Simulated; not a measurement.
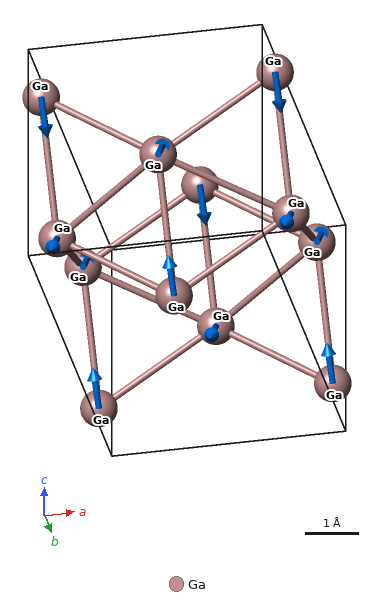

A relaxation of solid Ga (built on the alpha type) (coarse preliminary run). The starting structure is drawn; blue arrows show the displacements (the part carried along by the change of the cell is left out), magnified 50 times.

A ball-and-stick model of the conventional cell (2 times the calculation's cell), seen from a free direction. Lengths and directions refer to the drawn axes.

Computed with DFT PBE, scalar-relativistic, plane waves, PAW.

The input:
```yaml
crystal:
  lattice:
    - [2.2615, -3.8305, 0.0]
    - [2.2615, 3.8305, 0.0]
    - [0.0, 0.0, 4.524]
  atoms:
    - { symbol: Ga, position: [0.3451, 0.6549, 0.581] }
    - { symbol: Ga, position: [0.6549, 0.3451, 0.419] }
    - { symbol: Ga, position: [0.8451, 0.1549, 0.919] }
    - { symbol: Ga, position: [0.1549, 0.8451, 0.081] }
basis:
  ecutwfc: 600
  ecutrho_ratio: 5
kpoints:
  mp_grid: { grid: [6, 6, 4] }
hamiltonian:
  xc: pbe
scf:
  occupations: { method: gaussian, width: 0.05 }
output:
  forces: true
  stress: true
  eigenvalues: true
relax:
  f_tol: 0.03
  max_steps: 60
  cell: { stress_tol: 0.3 }
```

What happened in the run?

The energy falls by 5.0 meV per atom in 2 accepted moves (3 points after the start). The largest force component goes from 0.13 to 0.005 eV/Å. The pressure goes from 1.96 to −0.01 GPa. The SCF was repeated once at an unchanged geometry on a basis and grid sized afresh for the cell, which shifted the energy by less than 0.05 meV per atom at most. The largest moves relative to the cell, 0.016 Å, are those of Ga1, Ga2, Ga3 and Ga4. Ga3 goes along [0 1 −2]. Cell: a 4.523 → 4.578 Å (+1.2 %), b 7.661 → 7.717 Å (+0.7 %), c 4.524 → 4.598 Å (+1.6 %). Volume +3.6 %. Some distances before and after: Ga1–Ga2 2.484 → 2.532 Å, Ga1–Ga2 (another image) 2.788 → 2.814 Å, Ga1–Ga4 2.691 → 2.716 Å, Ga1–Ga3 2.730 → 2.754 Å. The space group stays Cmce (No. 64).

Timing: the PBE cell relaxation behind this (4 atoms in its input) took 8.2 s (wall time) on 4 threads (processor not recorded). The program was a development build.
